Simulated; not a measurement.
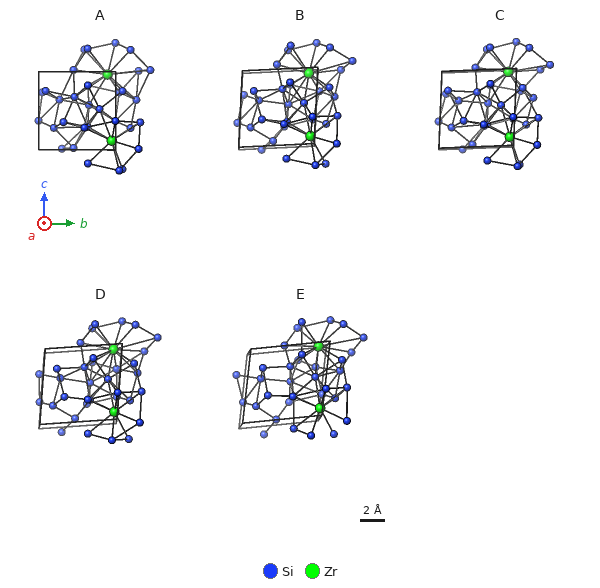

5 geometries from one relaxation of an amorphous cell of composition ZrSi₇ (coarse preliminary run), in shuffled order. A ball-and-stick model of the cell of the calculation, reduced to other axes, seen along the a axis. Lengths and directions refer to the drawn axes.

Case: the quenched liquid.

Computed with DFT PBE, scalar-relativistic, plane waves, PAW. Set-up: plane-wave cutoff 420 eV; k-point mesh 2 × 2 × 2; occupations gaussian; smearing width 0.1 eV; mesh shifted by (0.5, 0.5, 0.5); no spin polarisation; cell and atoms relaxed; force threshold 0.04 eV/Å; at most 70 steps.

**Order the frames from highest to lowest energy.**

A, C, B, D, E. They are steps 0, 5, 15, 22, 32, at +136 meV per atom, +64.9 meV per atom, +47.6 meV per atom, +35.5 meV per atom relative to the last. The largest move relative to the cell is that of a Si atom, 1.21 Å along [2 −3 0]. By element the largest moves are Si 1.21 Å, Zr 0.79 Å. Cell: a 6.389 → 6.686 Å (+4.6 %), b 6.442 → 6.698 Å (+4.0 %), c 6.560 → 6.318 Å (−3.7 %), α 90.0° → 77.3°, β 86.3° → 77.3°, γ 87.2° → 81.4°. Volume −0.5 %. Near-neighbour distances that change, for instance: Si–Si 4.416 → 2.861 Å, Si–Zr 3.119 → 4.608 Å, Si–Si 4.043 → 2.575 Å, Si–Zr 4.331 → 2.969 Å. Bond angles that change, for instance: Si–Si–Si 151.2° → 98.0°, Si–Si–Zr 71.2° → 121.0°, Si–Si–Si 114.8° → 66.0°. Over 26 accepted moves (32 points after the start) the energy falls by 136 meV per atom. The largest force component goes from 1.2 to 0.032 eV/Å. The pressure goes from 0.29 to 0.12 GPa. The line search rejected the trial steps at points 9, 11, 20, 27, 30 of the run, counted from 0. At 1 point the geometry stayed and the basis and grid were re-selected for the new cell (energy shift of 1.3 meV per atom at most each time).

Limits of the set-up: the k-point mesh may be coarse for a cell with partly filled bands; the periodic images lie only 6.4 Å apart, so the values are limited by the cell's size.

The PBE cell relaxation behind this (16 atoms in its input) took 2.1 min of wall time on 2 threads of Arm Neoverse V2, with a peak memory of 0.49 GiB. Command: `dft run input.yaml --threads 2 --pin off --max-ram 5120MiB --backend cpu --events-out ev --progress --plain --runs-dir out`. The host was shared, so the time is rough. The program was a development build.
